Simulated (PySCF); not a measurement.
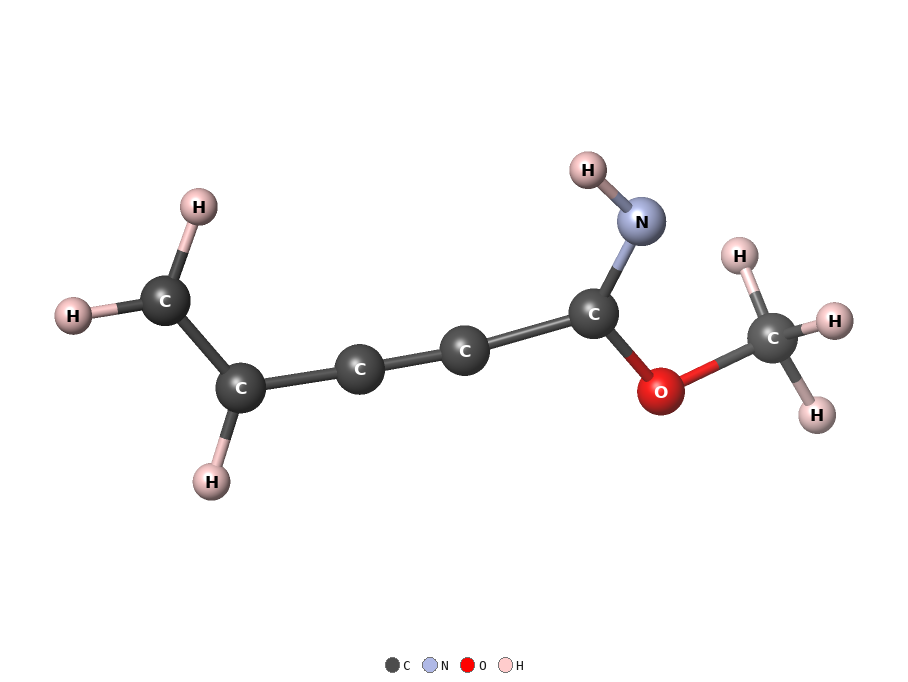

Geometry: a frame of a GFN2-xTB molecular-dynamics simulation, not a minimum. Method: PBE0/pcSseg-1, gas phase (PySCF 2.14.0).

Estimate the dipole moment.

Answer. 1.77 D.

Estimate the HOMO energy (Kohn–Sham orbital).

Answer. −7.23 eV.

Give the LUMO energy (Kohn–Sham orbital) at this level.

Answer. −1.81 eV.

The PBE0/pcSseg-1 NMR shielding run behind this (15 atoms in its input) took 58 s (wall time) on one thread (processor not recorded).
